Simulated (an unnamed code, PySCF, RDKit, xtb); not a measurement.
# CHLi2N: from the formula to a structure

Task: start from the formula CHLi2N, draw up candidate structures, narrow them down in stages, and characterise the one that lies lowest at 298.15 K.

The funnel: GFN2-xTB relaxations, single points with a density functional, relaxations at B3LYP/6-31G*, harmonic vibrations, and a last energy at a higher level. All values are calculated.

4 further runs of the same task are left out: 4 set aside as unsound or not needed.

## Step 1: Possible bonding patterns

A program enumerates the bonding patterns with one Lewis structure each (two rings at most, one unusual centre or charged pair), with their diastereomers. O–O, O–halogen and N–halogen bonds and N–N–N chains are not drawn. That gives 11 candidates.

| label | SMILES | spin |
| --- | --- | --- |
| c070 | [Li][Li-][C+]=N | singlet |
| c121 | [Li][Li-][N+]#C | singlet |
| c215 | [Li][N+]1=[CH][Li-]1 | singlet |
| c385 | [Li][C]1=[NH+][Li-]1 | singlet |
| c627 | [Li]/[CH]=[N]\[Li] | singlet |
| c647 | [Li][C]([Li])=N | singlet |
| c673 | [Li]/[C-]=[NH+]\[Li] | singlet |
| c738 | [Li][C]#[N+][LiH-] | singlet |
| c744 | [Li][N+]([Li])=[CH-] | singlet |
| c912 | [Li]/[C-]=[NH+]/[Li] | singlet |
| c947 | [Li]/[CH]=[N]/[Li] | singlet |

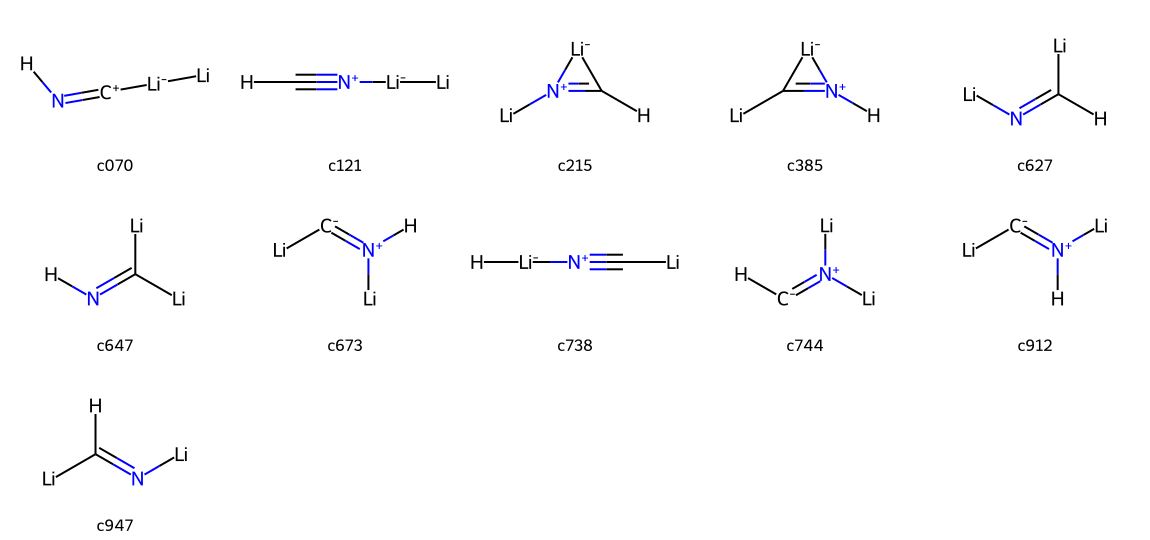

Structural formulas of the candidates.

Candidates are built by distance geometry, with a force field where one applies, in up to four conformers (letters a to d). 10 starts with atoms placed at random are added, to find patterns that the rules miss.

## Step 2: First filter: tight binding

All 21 starts are relaxed the same way. One of them, c186 (atoms placed at random), in full:

File start.xyz:

```xyz
5
c186
C      0.802890    -0.232770    -1.175080
Li    -0.104380    -0.598090     1.623030
Li    -0.719240    -1.396800    -0.731320
N     -0.690070     0.415710    -1.204470
H     -1.289330     0.570510     0.813800
```

Command:

```sh
$ xtb start.xyz --gfn 2 --opt
```

The log of the run, cut to the lines that bear on the results:

```text
* xtb version 6.7.1
[...]
          :  # basis functions                  17          :
[...]
          :  # electrons                        12          :
[...]
          :  Hamiltonian                  GFN2-xTB          :
[...]
          :  net charge                          0          :
          :  unpaired electrons                  0          :
[...]
   *** convergence criteria satisfied after 17 iterations ***
[...]
   *** GEOMETRY OPTIMIZATION CONVERGED AFTER 43 ITERATIONS ***
[...]
   *** convergence criteria satisfied after 3 iterations ***
[...]
         ::                     SUMMARY                     ::
         :::::::::::::::::::::::::::::::::::::::::::::::::::::
         :: total energy              -6.100006129500 Eh    ::
         :: gradient norm              0.000568967774 Eh/a0 ::
         :: HOMO-LUMO gap              4.642417223406 eV    ::
         ::.................................................::
         :: SCC energy                -6.202617564412 Eh    ::
         :: -> isotropic ES            0.042102713681 Eh    ::
         :: -> anisotropic ES          0.013309089784 Eh    ::
         :: -> anisotropic XC          0.005052684630 Eh    ::
         :: -> dispersion             -0.001894608894 Eh    ::
         :: repulsion energy           0.102611434912 Eh    ::
         :: add. restraining           0.000000000000 Eh    ::
         :: total charge              -0.000000000000 e     ::
         :::::::::::::::::::::::::::::::::::::::::::::::::::::
[...]
         6        2.0000           -0.3522477              -9.5851 (HOMO)
         7                         -0.1816420              -4.9427 (LUMO)
[...]
          | TOTAL ENERGY               -6.100006129500 Eh   |
          | GRADIENT NORM               0.000568967774 Eh/α |
          | HOMO-LUMO GAP               4.642417223406 eV   |
           -------------------------------------------------
[...]
```

## Step 3: Distinct minima at GFN2-xTB

20 of the 21 relaxations converged; 12 ended on a minimum already found. 8 distinct structures remain:

| label | start | SMILES after | spin | energy (kcal/mol) | note |
| --- | --- | --- | --- | --- | --- |
| c441 | random | [H]1[Li][C][N][Li]1 ‡ | singlet | 0.0 | H-bridged |
| c186 | random | [H]1[Li][N]2[C][Li]12 ‡ | singlet | 2.6 | H-bridged |
| c872 | random and drawn | [Li]1[C]2[LiH][N]12 ‡ | singlet | 11.3 |  |
| c738a | drawn | [Li][C][N][LiH] ‡ | singlet | 16.6 |  |
| c994 | random and drawn | [Li]1[Li]2[N][CH]12 ‡ | singlet | 51.7 |  |
| c670 | random and drawn | [Li][N]([Li])[CH] ‡ | singlet | 52.5 |  |
| c673a | drawn | [Li]1[Li]2[NH][C]12 ‡ | singlet | 65.7 | bonds changed |
| c912a | drawn | [Li]1[C]2[Li][NH]12 ‡ | singlet | 84.1 | bonds changed |

‡ marks the bonded skeleton alone, with all bonds drawn single: no Lewis structure was assigned that passes a check against the bond lengths.

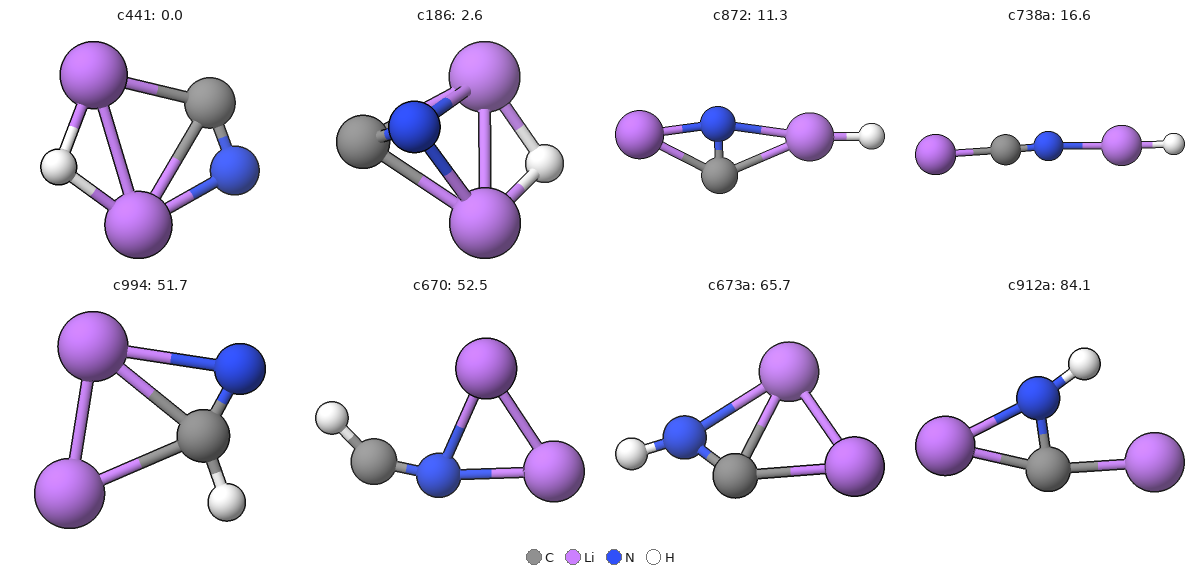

The 8 lowest minima that did not fall apart, with their GFN2-xTB energies in kcal/mol.

## Step 4: Single points on the low minima

A choice of the minima (the low ones first, few conformers of a pattern, up to a cap) and the lowest that fell apart get a single point at r2SCAN-D4/def2-SVP on the tight-binding geometry, and one at HF/STO-3G for comparison. The lowest singlets are also tried as triplets at the same geometry (label ending in t). The first, c441:

File input.yaml:

```yaml
crystal:
  periodic: [false, false, false]
  atoms:
    - {symbol: C, position_ang: [-0.386303, 1.203837, 1.430703]}
    - {symbol: Li, position_ang: [1.116985, 0.002940, 0.073799]}
    - {symbol: Li, position_ang: [-1.385883, 0.264027, -0.070395]}
    - {symbol: N, position_ang: [0.766642, 1.129600, 1.558660]}
    - {symbol: H, position_ang: [-0.160751, -0.467553, -0.833937]}
basis:
  gaussian:
    orbitals: def2-SVP
hamiltonian:
  xc: r2scan
  dispersion: d4
scf:
  lower_state_search: "off"
```

Command:

```sh
$ dft run input.yaml --threads 1 --pin off --max-ram 2610MiB --events-out events.jsonl --progress --plain --runs-dir runs
```

The log of the run, cut to the lines that bear on the results:

```text
Warning: RAYON_NUM_THREADS=1 ignored (pool sized by the plan → 1); use --threads N
Functional definition: r2SCAN
  name "r2SCAN"
[...]
660 factors; their error is unknown
[...]
mean field -2949.15666530 eV, -108.3795084398 hartree, gradient 3.5e-6 eV, S^2 0.000000; 0 other end points of the search recorded, 0 dependent functions left out
reference -2949.15669502 eV, -108.3795095320 hartree; 10, 10 occupied and 41, 41 virtual orbitals, 660 factors
Total energy: -2949.17185117 eV, -108.3800665099 hartree
Checks for a lower state left out: stability, starts, cluster_reference, orbital_swaps, neighbouring_geometries, increment
```

Run time: 1.9 s. Hardware: 1 thread of INTEL XEON PLATINUM 8581C at 2.10GHz (Emerald Rapids), shared host.

Relative energies in kcal/mol, each column from its lowest structure that stays in one piece:

| label | SMILES | spin | GFN2-xTB | HF/STO-3G | r2SCAN-D4/def2-SVP |
| --- | --- | --- | --- | --- | --- |
| c441 | [H]1[Li][C][N][Li]1 ‡ | singlet | 0.0 | 0.0 | 0.0 |
| c186 | [H]1[Li][N]2[C][Li]12 ‡ | singlet | 2.6 | 7.4 | 6.8 |
| c738a | [Li][C][N][LiH] ‡ | singlet | 16.6 | 19.9 | 30.2 |
| c872 | [Li]1[C]2[LiH][N]12 ‡ | singlet | 11.3 | 22.7 | 42.0 |
| c738at | [Li][C][N][LiH] ‡ | triplet | – | – | 109.8 |
| c186t | [H]1[Li][N]2[C][Li]12 ‡ | triplet | – | – | 121.6 |
| c441t | [H]1[Li][C][N][Li]1 ‡ | triplet | – | – | 124.8 |

‡ marks the bonded skeleton alone, with all bonds drawn single: no Lewis structure was assigned that passes a check against the bond lengths.

(Continued in part 2 of 3.)
